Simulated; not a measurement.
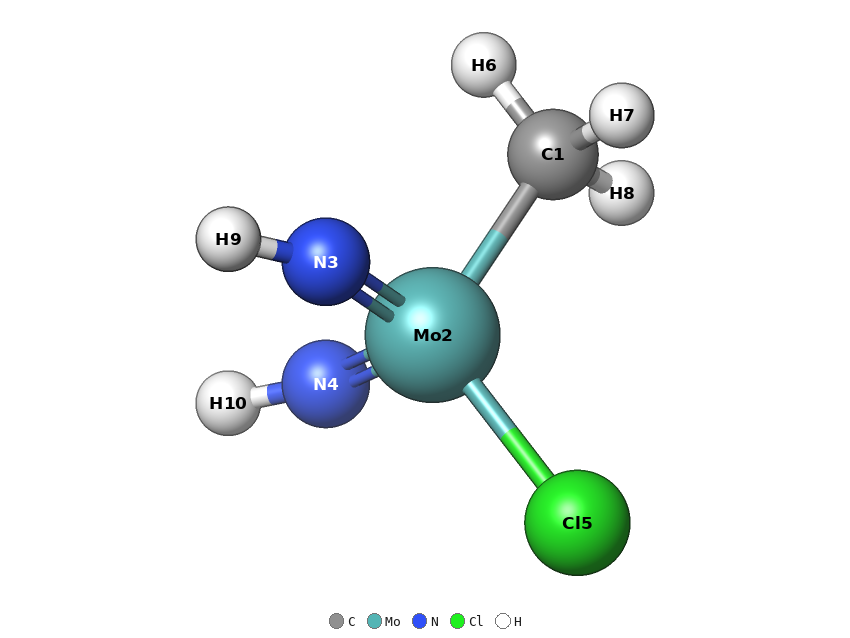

Numbered structure. Charge 0, singlet. Computed geometry: PBE0-D4/def2-TZVP optimisation.

What are the angles Mo2–C1–H6, Mo2–C1–H7, C1–Mo2–N3, C1–Mo2–Cl5, N3–Mo2–N4, N3–Mo2–Cl5, Mo2–N3–H9?

```tsv
angle	degrees
Mo2–C1–H6	113.1
Mo2–C1–H7	107.5
C1–Mo2–N3	103.6
C1–Mo2–Cl5	113.2
N3–Mo2–N4	110.4
N3–Mo2–Cl5	112.6
Mo2–N3–H9	153.0
```

Time and hardware: the PBE0-D4/def2-TZVP relaxation behind this (10 atoms in its input) took 16 s on 4 threads of Intel Xeon 6975P-C. The host was shared, and the program was a development build.
